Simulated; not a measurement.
# AgCl (001) on Rh(100): work function and capacitance

Aim: how a film of AgCl (001) changes the work function of Rh(100), and how thick it looks to a field.

Calculated with an electronic-structure code; plane-wave DFT, LDA, built-in PAW.

## 1. Starting point

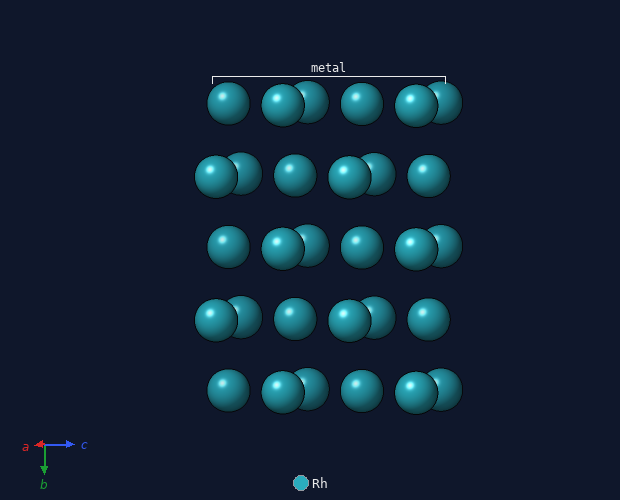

The starting structure, seen from the side, with the c axis across the page (rhodium blue). 1×2×1 cells are drawn. Some periodic images of atoms are drawn too.

The cell holds 8 atoms: 8 Rh. Cell: a = 3.924 Å, b = 3.924 Å, c = 23.555 Å, α = 90.0°, β = 90.0°, γ = 90.0°. Vacuum lies along c.

## 2. The bare metal

The metal alone, strained to the film's lattice, gives the work function from which the change is counted. The dipole correction removes the false field that a one-sided slab makes across the periodic vacuum, so each face gets a flat vacuum level of its own.

File input.yaml:

```yaml
crystal:
  lattice:
    - [3.92444264, 0.0, 0.0]
    - [0.0, 3.92444264, 0.0]
    - [0.0, 0.0, 23.5549396411]
  atoms:
    - { symbol: Rh, position: [0.0, 0.5, 0.3820854622] }
    - { symbol: Rh, position: [0.5, 0.0, 0.3820854622] }
    - { symbol: Rh, position: [0.0, 0.0, 0.4606951541] }
    - { symbol: Rh, position: [0.5, 0.5, 0.4606951541] }
    - { symbol: Rh, position: [0.0, 0.5, 0.5393048459] }
    - { symbol: Rh, position: [0.5, 0.0, 0.5393048459] }
    - { symbol: Rh, position: [0.0, 0.0, 0.6179145378] }
    - { symbol: Rh, position: [0.5, 0.5, 0.6179145378] }
kpoints:
  mp_grid: { grid: [10, 10, 1] }
hamiltonian:
  xc: lda
scf:
  occupations: { method: fermi_dirac, width: 0.1 }
  convergence: { dr2_threshold: 1.0e-09 }
efield:
  axis: 3
  dipole_correction: true
  ramp_position: 0.97
  ramp_width: 0.06
relax:
  f_tol: 0.01
  max_steps: 90
  constraints: [{ sites: [0, 1, 2, 3] }]
output:
  write_potential: true
  write_density: true
  volumetric_format: npy
```

Run with:

```sh
dft run input.yaml --threads 4 --pin off --max-ram 12288MiB --backend cpu --events-out ev --progress --plain --runs-dir out
```

Numbers of over 12 decimals in the logs are rounded to 6 here.

Output:

```text
Engine: dft, aarch64-unknown-linux-gnu
Pseudopotentials: kind: paw
Pseudopotential: Rh, paw, valence charge 17, recommended cutoff 420 eV (normal), Rh.paw
Functional definition: SPW92
  exchange = slater_x
  correlation = pw_c
Crystal: 8 atoms, lattice volume = 362.776 Å³
Basis set: ecut = 420 eV, 7151 PW (Γ)
Bands: 82, of which v1, the nominal top of the filled ones, is band 68 counted from 1 (67 counted from 0)
Symmetry: 16 space group operations
k-points: 21 of 100
Non-local potential: Rh, projectors of the file, l = 0: 3, l = 1: 2, l = 2: 2, l = 3: 1
PAW form: soft (Blöchl's): semilocal exchange-correlation on the pseudo side does not see the compensation charge
PAW frozen core: Rh, regenerated for the run's functional, and the local potential with it (the file was generated under x = pbe(κ = 0.804, μ = 0.219515), c = pbe(β = 0.066725))
PAW one-centre angular grid: Rh, 590 points (default); XC on 64 Gauss nodes
Initial density: superposition of atomic densities (neutral atoms: chi_scale 0, normalization atom), corrected by the library's trained network
Initial wavefunctions: pseudopotential atomic-orbital guess
Functional: x = slater, c = lda
SCF iter   1: F=—  HF=-50222.639738 eV  |F-HF|=—  |Δ(HF+E_count)|=         —  Δρ=8.56e-3  dr2=4.18e-1  ethr=1.77e-3  p=0.000 e·Å  D=5.05e-14 V/Å  ΔV_dip=-0.00 eV  dr2_dipole=9.78e-8  V_vac-E_F(+/−)=4.98/4.98 eV  ⟨swp⟩=8.1  Hψ=7647  notcnv=0  defer=6
efield: sawtooth ramp at fractional position 0.9700 (set: `efield.ramp_position`, or a place that a band, a saddle search or an elastic batch's reference lends), width 0.0600; the density the first Hamiltonian is built on has a dipole p = 0.000 e·Å; the dipole correction subtracts the counter field D = 5.05e-14 V/Å, which shifts the + side's vacuum level by -0.00 eV against the − side's; the planar-averaged density in the ramp window peaks in size at 1.6e-5 e/Å³
preconditioner: auto → LDOS  [metal: Δε(μ)=0.013 eV  Ē_g=4.939 eV  σ=0.100 eV  W_gap=0.03  n_scr=80 (ndim 8)  ℏωp=16.5 eV  f_vac=0.617  D(μ)=16.16/eV (n_scr^D=140)  β→1.0]
SCF iter   2: F=—  HF=-50222.615497 eV  |F-HF|=—  |Δ(HF+E_count)|=   2.42e-2  Δρ=7.29e-3  dr2=1.67e-1  ethr=3.08e-4  p=-0.000 e·Å  D=-3.32e-5 V/Å  ΔV_dip=0.00 eV  dr2_dipole=3.71e-6  V_vac-E_F(+/−)=5.41/5.41 eV  ⟨swp⟩=3.2  Hψ=4156  notcnv=0  defer=23
SCF iter   3: F=—  HF=-50222.580797 eV  |F-HF|=—  |Δ(HF+E_count)|=   3.47e-2  Δρ=1.59e-3  dr2=1.02e-2  ethr=1.23e-4  p=0.000 e·Å  D=1.58e-5 V/Å  ΔV_dip=-0.00 eV  dr2_dipole=3.84e-7  V_vac-E_F(+/−)=5.35/5.35 eV  ⟨swp⟩=2.6  Hψ=3377  notcnv=0  defer=23
SCF iter   4: F=—  HF=-50222.579242 eV  |F-HF|=—  |Δ(HF+E_count)|=   1.56e-3  Δρ=3.60e-4  dr2=2.67e-3  ethr=7.53e-6  p=-0.000 e·Å  D=-3.54e-6 V/Å  ΔV_dip=0.00 eV  dr2_dipole=3.95e-9  V_vac-E_F(+/−)=5.39/5.39 eV  ⟨swp⟩=2.6  Hψ=2980  notcnv=0  defer=23
SCF iter   5: F=—  HF=-50222.578977 eV  |F-HF|=—  |Δ(HF+E_count)|=   2.65e-4  Δρ=1.47e-4  dr2=9.32e-5  ethr=1.97e-6  p=0.000 e·Å  D=1.38e-6 V/Å  ΔV_dip=-0.00 eV  dr2_dipole=7.56e-10  V_vac-E_F(+/−)=5.42/5.42 eV  ⟨swp⟩=2.2  Hψ=2389  notcnv=0  defer=23
SCF iter   6: F=—  HF=-50222.579047 eV  |F-HF|=—  |Δ(HF+E_count)|=   6.93e-5  Δρ=4.57e-5  dr2=5.16e-6  ethr=6.85e-8  p=-0.000 e·Å  D=-7.64e-7 V/Å  ΔV_dip=0.00 eV  dr2_dipole=1.75e-8  V_vac-E_F(+/−)=5.43/5.43 eV  ⟨swp⟩=2.2  Hψ=2630  notcnv=0  defer=23
SCF iter   7: F=—  HF=-50222.579599 eV  |F-HF|=—  |Δ(HF+E_count)|=   5.52e-4  Δρ=1.41e-5  dr2=1.00e-6  ethr=3.80e-9  p=0.000 e·Å  D=1.08e-6 V/Å  ΔV_dip=-0.00 eV  dr2_dipole=5.24e-11  V_vac-E_F(+/−)=5.43/5.43 eV  ⟨swp⟩=2.6  Hψ=3231  notcnv=0  defer=23
SCF iter   8: F=—  HF=-50222.579599 eV  |F-HF|=—  |Δ(HF+E_count)|=   2.41e-7  Δρ=6.38e-6  dr2=2.09e-7  ethr=7.36e-10  p=-0.000 e·Å  D=-7.17e-7 V/Å  ΔV_dip=0.00 eV  dr2_dipole=8.82e-11  V_vac-E_F(+/−)=5.43/5.43 eV  ⟨swp⟩=2.6  Hψ=2946  notcnv=0  defer=23
SCF iter   9: F=—  HF=-50222.579599 eV  |F-HF|=—  |Δ(HF+E_count)|=   1.26e-7  Δρ=2.49e-6  dr2=3.57e-8  ethr=1.54e-10  p=0.000 e·Å  D=2.47e-7 V/Å  ΔV_dip=-0.00 eV  dr2_dipole=5.49e-12  V_vac-E_F(+/−)=5.43/5.43 eV  ⟨swp⟩=2.1  Hψ=2508  notcnv=0  defer=23
SCF iter  10: F=-50222.579599 eV  HF=-50222.579599 eV  |F-HF|=1.22e-8  |Δ(HF+E_count)|=   1.45e-8  Δρ=7.58e-7  dr2=7.13e-10  ethr=1.00e-12  p=-0.000 e·Å  D=-7.05e-8 V/Å  ΔV_dip=0.00 eV  dr2_dipole=4.29e-13  V_vac-E_F(+/−)=5.43/5.43 eV  ⟨swp⟩=8.0  Hψ=12442  notcnv=0
SCF 1 converged in 10 iterations: F = -50222.579599 eV  dr2 = 7.13e-10
  greatest PAW one-centre occupation: 1.000 electrons in one spin orbital (limit 2), on the Rh atom at site 3 (counted from 0), in its partial waves of l = 0
relax step   1: F+E_penalty+E_count = -50222.57959908 eV  Δ(F+E_penalty+E_count) = +0.000e0 eV  max|allowed force component| = 1.169e0 eV/Å  Δτ_max = 0.0000 Å  (10 SCF iters, accepted)
Initial density: handed on by an earlier stage of this run
Initial wavefunctions: those handed on with the density
SCF iter   1: F=—  HF=-50222.947792 eV  |F-HF|=—  |Δ(HF+E_count)|=         —  Δρ=1.98e-2  dr2=7.93e0  ethr=3.10e-3  p=-0.000 e·Å  D=-2.12e-6 V/Å  ΔV_dip=0.00 eV  dr2_dipole=2.06e0  V_vac-E_F(+/−)=5.39/5.39 eV  ⟨swp⟩=5.3  Hψ=4356  notcnv=0  defer=4
efield: sawtooth ramp at fractional position 0.9700 (set: `efield.ramp_position`, or a place that a band, a saddle search or an elastic batch's reference lends), width 0.0600; the density the first Hamiltonian is built on has a dipole p = -0.000 e·Å; the dipole correction subtracts the counter field D = -2.12e-6 V/Å, which shifts the + side's vacuum level by +0.00 eV against the − side's; the planar-averaged density in the ramp window peaks in size at 1.1e-5 e/Å³
preconditioner: auto → LDOS  [metal: Δε(μ)=0.007 eV  Ē_g=5.152 eV  σ=0.100 eV  W_gap=0.02  n_scr=80 (ndim 8)  ℏωp=16.5 eV  f_vac=0.624  D(μ)=16.40/eV (n_scr^D=140)  β→1.0]
SCF iter   2: F=—  HF=-50222.838410 eV  |F-HF|=—  |Δ(HF+E_count)|=   1.09e-1  Δρ=7.82e-3  dr2=4.60e-1  ethr=3.10e-3  p=-0.007 e·Å  D=-3.69e-3 V/Å  ΔV_dip=0.09 eV  dr2_dipole=1.05e-1  V_vac-E_F(+/−)=5.55/5.46 eV  ⟨swp⟩=2.0  Hψ=2301  notcnv=0  defer=24
SCF iter   3: F=—  HF=-50222.800888 eV  |F-HF|=—  |Δ(HF+E_count)|=   3.75e-2  Δρ=4.84e-3  dr2=7.89e-2  ethr=3.38e-4  p=0.005 e·Å  D=2.29e-3 V/Å  ΔV_dip=-0.05 eV  dr2_dipole=9.42e-5  V_vac-E_F(+/−)=5.39/5.44 eV  ⟨swp⟩=2.2  Hψ=2983  notcnv=0  defer=25
SCF iter   4: F=—  HF=-50222.786267 eV  |F-HF|=—  |Δ(HF+E_count)|=   1.46e-2  Δρ=9.30e-4  dr2=7.14e-3  ethr=5.80e-5  p=-0.001 e·Å  D=-7.23e-4 V/Å  ΔV_dip=0.02 eV  dr2_dipole=1.11e-5  V_vac-E_F(+/−)=5.47/5.45 eV  ⟨swp⟩=2.1  Hψ=2562  notcnv=0  defer=25
[...]
SCF iter   7: F=—  HF=-50222.791387 eV  |F-HF|=—  |Δ(HF+E_count)|=   9.32e-7  Δρ=2.66e-6  dr2=4.27e-8  ethr=3.74e-10  p=-0.002 e·Å  D=-1.14e-3 V/Å  ΔV_dip=0.03 eV  dr2_dipole=9.22e-10  V_vac-E_F(+/−)=5.47/5.44 eV  ⟨swp⟩=2.0  Hψ=2300  notcnv=0  defer=25
SCF iter   8: F=—  HF=-50222.791387 eV  |F-HF|=—  |Δ(HF+E_count)|=   1.93e-7  Δρ=9.22e-7  dr2=6.13e-9  ethr=3.14e-11  p=-0.002 e·Å  D=-1.14e-3 V/Å  ΔV_dip=0.03 eV  dr2_dipole=9.28e-10  V_vac-E_F(+/−)=5.47/5.44 eV  ⟨swp⟩=2.1  Hψ=2466  notcnv=0  defer=25
SCF iter   9: F=—  HF=-50222.791387 eV  |F-HF|=—  |Δ(HF+E_count)|=   4.50e-8  Δρ=4.39e-7  dr2=1.88e-9  ethr=1.00e-12  p=-0.002 e·Å  D=-1.14e-3 V/Å  ΔV_dip=0.03 eV  dr2_dipole=1.29e-10  V_vac-E_F(+/−)=5.47/5.44 eV  ⟨swp⟩=9.0  Hψ=11148  notcnv=0
SCF iter  10: F=-50222.791387 eV  HF=-50222.791387 eV  |F-HF|=4.37e-10  |Δ(HF+E_count)|=   4.98e-9  Δρ=1.81e-7  dr2=1.80e-10  ethr=1.00e-12  p=-0.002 e·Å  D=-1.14e-3 V/Å  ΔV_dip=0.03 eV  dr2_dipole=8.99e-12  V_vac-E_F(+/−)=5.47/5.44 eV  ⟨swp⟩=7.8  Hψ=9650  notcnv=0
SCF 3 converged in 10 iterations: F = -50222.791387 eV  dr2 = 1.80e-10
relax step   3: F+E_penalty+E_count = -50222.79138694 eV  Δ(F+E_penalty+E_count) = -4.049e-3 eV  max|allowed force component| = 1.168e-2 eV/Å  Δτ_max = 0.0105 Å  (10 SCF iters, accepted)
SCF iter   1: F=—  HF=-50222.790857 eV  |F-HF|=—  |Δ(HF+E_count)|=         —  Δρ=6.83e-5  dr2=6.32e-6  ethr=4.29e-7  p=-0.002 e·Å  D=-1.14e-3 V/Å  ΔV_dip=0.03 eV  dr2_dipole=3.41e-7  V_vac-E_F(+/−)=5.47/5.44 eV  ⟨swp⟩=2.0  Hψ=2808  notcnv=0  defer=25
efield: sawtooth ramp at fractional position 0.9700 (set: `efield.ramp_position`, or a place that a band, a saddle search or an elastic batch's reference lends), width 0.0600; the density the first Hamiltonian is built on has a dipole p = -0.002 e·Å; the dipole correction subtracts the counter field D = -1.14e-3 V/Å, which shifts the + side's vacuum level by +0.03 eV against the − side's; the planar-averaged density in the ramp window peaks in size at 1.4e-5 e/Å³
preconditioner: auto → LDOS  [metal: Δε(μ)=0.003 eV  Ē_g=5.182 eV  σ=0.100 eV  W_gap=0.01  n_scr=80 (ndim 8)  ℏωp=16.5 eV  f_vac=0.624  D(μ)=16.25/eV (n_scr^D=140)  β→1.0]
SCF iter   2: F=—  HF=-50222.791397 eV  |F-HF|=—  |Δ(HF+E_count)|=   5.41e-4  Δρ=2.59e-5  dr2=3.96e-6  ethr=4.65e-9  p=-0.002 e·Å  D=-1.13e-3 V/Å  ΔV_dip=0.03 eV  dr2_dipole=7.68e-7  V_vac-E_F(+/−)=5.47/5.44 eV  ⟨swp⟩=3.0  Hψ=3897  notcnv=0  defer=25
SCF iter   3: F=—  HF=-50222.791397 eV  |F-HF|=—  |Δ(HF+E_count)|=   2.63e-7  Δρ=7.78e-6  dr2=2.45e-7  ethr=2.91e-9  p=-0.002 e·Å  D=-1.12e-3 V/Å  ΔV_dip=0.03 eV  dr2_dipole=1.99e-9  V_vac-E_F(+/−)=5.47/5.44 eV  ⟨swp⟩=2.0  Hψ=2582  notcnv=0  defer=25
SCF iter   4: F=—  HF=-50222.791397 eV  |F-HF|=—  |Δ(HF+E_count)|=   5.40e-8  Δρ=3.13e-6  dr2=1.00e-7  ethr=1.80e-10  p=-0.002 e·Å  D=-1.12e-3 V/Å  ΔV_dip=0.03 eV  dr2_dipole=1.11e-8  V_vac-E_F(+/−)=5.47/5.44 eV  ⟨swp⟩=3.0  Hψ=3597  notcnv=0  defer=25
SCF iter   5: F=—  HF=-50222.791397 eV  |F-HF|=—  |Δ(HF+E_count)|=   1.50e-8  Δρ=1.59e-6  dr2=3.22e-8  ethr=7.37e-11  p=-0.002 e·Å  D=-1.12e-3 V/Å  ΔV_dip=0.03 eV  dr2_dipole=7.04e-9  V_vac-E_F(+/−)=5.47/5.44 eV  ⟨swp⟩=1.9  Hψ=2151  notcnv=0  defer=25
SCF iter   6: F=—  HF=-50222.791397 eV  |F-HF|=—  |Δ(HF+E_count)|=   1.01e-8  Δρ=4.37e-7  dr2=1.63e-9  ethr=2.37e-11  p=-0.002 e·Å  D=-1.12e-3 V/Å  ΔV_dip=0.03 eV  dr2_dipole=2.61e-10  V_vac-E_F(+/−)=5.47/5.44 eV  ⟨swp⟩=1.5  Hψ=1950  notcnv=0  defer=25
SCF iter   7: F=-50222.791397 eV  HF=-50222.791397 eV  |F-HF|=3.78e-10  |Δ(HF+E_count)|=   2.11e-9  Δρ=1.16e-7  dr2=7.39e-11  ethr=1.00e-12  p=-0.002 e·Å  D=-1.12e-3 V/Å  ΔV_dip=0.03 eV  dr2_dipole=3.22e-12  V_vac-E_F(+/−)=5.47/5.44 eV  ⟨swp⟩=8.5  Hψ=10614  notcnv=0
SCF 4 converged in 7 iterations: F = -50222.791397 eV  dr2 = 7.39e-11
relax step   4: F+E_penalty+E_count = -50222.79139724 eV  Δ(F+E_penalty+E_count) = -1.030e-5 eV  max|allowed force component| = 1.408e-4 eV/Å  Δτ_max = 0.0009 Å  (7 SCF iters, accepted)
NSCF: frozen V_eff on 21 k-points
the band table was solved once a step of the walk had ended and its energy, with any forces and stress, was formed, with the checks that follow a solve (8289 applications of the Hamiltonian). They found nothing against the state; the energy, forces and stress were not computed again (output.eigenvalues in the input reference)
WARN: The output density's exchange-correlation potential varies sharply where the density is thin. Do not read a vacuum level from v_tot or v_xc, or from such a field of the output density. On a cell that repeats whose density bears no net charge and no dipole along the vacuum's axis use v_es (v_loc + v_h of the components); under efield.dipole_correction with no amplitude use v_es + v_field, which holds any externa [...]
SCF converged after 7 iterations
Free energy (F): -50222.791397 eV
Harris-Foulkes:  -50222.791397 eV  (|F-HF|=3.78e-10)
Internal energy: -50222.267648 eV  (E = F + TS)
E sigma→0 (E₀):  -50222.529523 eV
Entropy (-TS):   -0.523749 eV (-65.469 meV/atom)
Fermi energy:    2.889480 eV
Dipole field:    D = -0.001119 V/Å  (p = -0.002244 e·Å, saw-weighted, corrected)
Work function:   Φ+ = 5.4686 eV   Φ− = 5.4423 eV
Levels:          The Fermi level and band energies are counted from a zero that moves with the ramp; work functions are not
--- Per-component energies (eV) ---
  E_band       = -3270.550947
  E_kinetic    = 4573.872313
  E_local      = -222631.094629  (includes V_loc(G=0)·N_el)
  E_nonlocal   = 2893.035553
  E_hartree    = 108150.715024
  E_xc         = -1753.001136
  E_vxc        = -2209.660500  (∫ρ·V_xc dr)
  E_paw        = -27714.323000  (= ΣΔE_a)
  E_vpaw       = -2198.131218  (= ΣTr[D̂ρ^β])
  E_aug_tail   = 0.006070  (compensation charges beyond the density's cutoff)
  E_efield     = 0.000001  (sawtooth field / dipole correction)
  E_vefield    = -0.008841  (∫n·V_field dr)
  E_ewald      = 86253.542298
  E_core_change = 4.979857  (= ΣΔE_core)
  E_smearing   = -0.523749  (= −TS)
  E_closure    = -0.000000  (closes the sum)
  Σ components = -50222.791397   (vs F -50222.791397, Δ=0.00e0)
--- Forces (eV/Å), atoms counted from 1 ---
  atom   1  Rh     0.00000000     0.00000000     1.08654951
  atom   2  Rh     0.00000000     0.00000000     1.08654951
  atom   3  Rh    -0.00000000     0.00000000    -1.08683366
  atom   4  Rh    -0.00000000     0.00000000    -1.08683366
  atom   5  Rh    -0.00000000     0.00000000     0.00012248
  atom   6  Rh    -0.00000000     0.00000000     0.00012248
  atom   7  Rh     0.00000000    -0.00000000     0.00014075
  atom   8  Rh     0.00000000    -0.00000000     0.00014075
  max |Σ_I F_I| component: 4.18e-5 eV/Å
--- Band table (eV; the first three rows and the last of 21) ---
  k-point 0: bands = [... 64 lower, 3.0967, 3.1928, 3.2113, 3.2178, 3.3665, 3.5039, 3.5492, 3.6383, ... 10 higher]
  k-point 1: bands = [... 64 lower, 2.9897, 3.0275, 3.0964, 3.1754, 3.1879, 3.3916, 3.4221, 3.4518, ... 10 higher]
  k-point 2: bands = [... 64 lower, 2.6780, 2.7163, 2.7380, 2.8200, 3.0845, 3.0853, 3.1508, 3.4590, ... 10 higher]
  k-point 20: bands = [... 64 lower, 2.6121, 2.6121, 2.7143, 2.7143, 3.5324, 3.5324, 3.5570, 3.5570, ... 10 higher]
--- Relaxed structure (4 steps of the walk, 4 accepted, 0 SCFs on fresh bases) ---
  F+E_penalty+E_count = -50222.79139724 eV   max|allowed force component| = 1.408e-4 eV/Å
  atoms:
    - { symbol: Rh, position: [0.0, 0.500000, 0.3820854622] }
    - { symbol: Rh, position: [0.500000, 0.0, 0.3820854622] }
    - { symbol: Rh, position: [0.0, 0.0, 0.460695] }
    - { symbol: Rh, position: [0.500000, 0.500000, 0.460695] }
    - { symbol: Rh, position: [0, 0.500000, 0.537525] }
    - { symbol: Rh, position: [0.500000, 0.0, 0.537525] }
    - { symbol: Rh, position: [0, 0, 0.609829] }
    - { symbol: Rh, position: [0.500000, 0.500000, 0.609829] }
```

Elapsed: 76 s, on 4 threads of Arm Neoverse V1, shared host; peak memory 1.1 GiB; 4.9 min of CPU time.

Relaxation path:

```csv
step,energy less that of the first step (eV),largest force component (eV/Å)
1,0.0000,1.1690
2,-0.2077,0.2207
3,-0.2118,0.0117
4,-0.2118,0.0001
```

The run keeps the 16 symmetry operations that it works with, so distortions that break them were not tested.

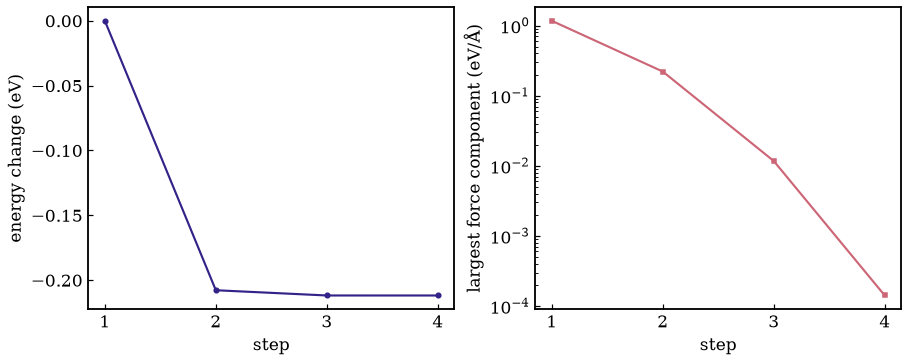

Energy and largest force along the relaxation.

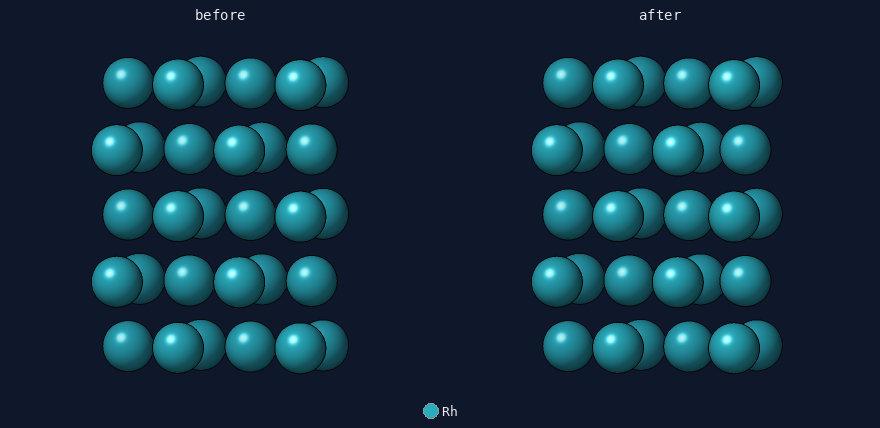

The structure before and after the relaxation, drawn at the same scale.

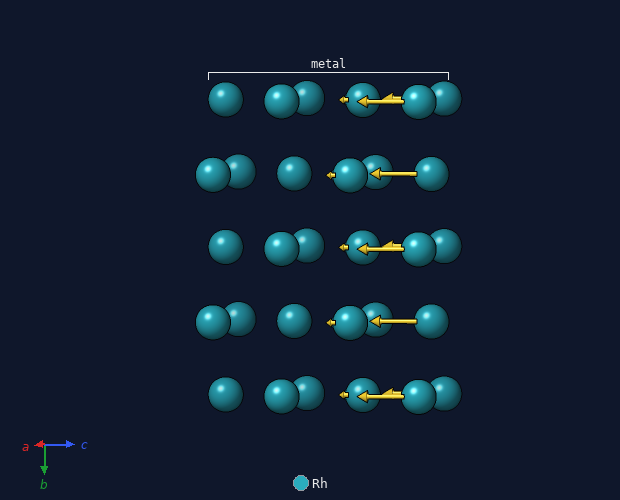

Displacements in the relaxation, exaggerated; the longest in the cell stands for 0.19 Å. 1×2×1 cells are drawn. Some periodic images of atoms are drawn too.

The atoms that moved most (Å):

```
atom     dx     dy      dz  length
 Rh7  0.000  0.000  -0.190   0.190
 Rh8  0.000  0.000  -0.190   0.190
 Rh5  0.000  0.000  -0.042   0.042
 Rh6  0.000  0.000  -0.042   0.042
```

Numbers from this step:

| Property | Result |
| --- | --- |
| energy at zero smearing | -50222.5295 eV |
| work function, upper face | 5.469 eV |
| work function, lower face | 5.442 eV |
| dipole along the normal | -0.002244 e·Å |
| step between the vacuum levels | 0.02636 eV |

Running mean over 1.852 and then 2.775 Å of the planar mean; the ramp of the sawtooth is left out. The electron's electrostatic potential energy less the Fermi level by z:

```csv
z (Å),electron's electrostatic potential energy less the Fermi level (eV)
4,5.44
6,5.20
8,-3.06
10,-11.9
12,-12.9
14,-11.5
16,0.750
18,5.42
20,5.47
```

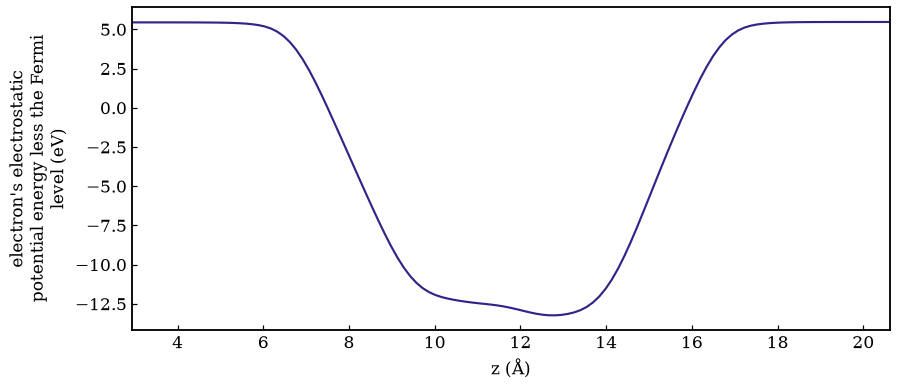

Electron's electrostatic potential energy less the Fermi level against z.

The relaxation took 4 steps and lowered the energy by 0.21 eV; the largest force on the free atoms ends at 1.4e-4 eV/Å.

The work function of the upper face is 5.47 eV.

[end of part 1 of 6]

[Logs are printed without paths, hosts, clocks, repeated set-up lines and the standing remarks that a program may print on its own settings, such as how far it seeks lower states.]

[Hosts, paths, dates, database ids (printed as entryN), source tags and the programs' standing remarks are cut or masked in the printed files.]

[Maps of the electrostatic potential energy from the program leave out the sawtooth potential of an applied field or a dipole correction, so their vacuum need not be flat; planar profiles and work functions include it.]
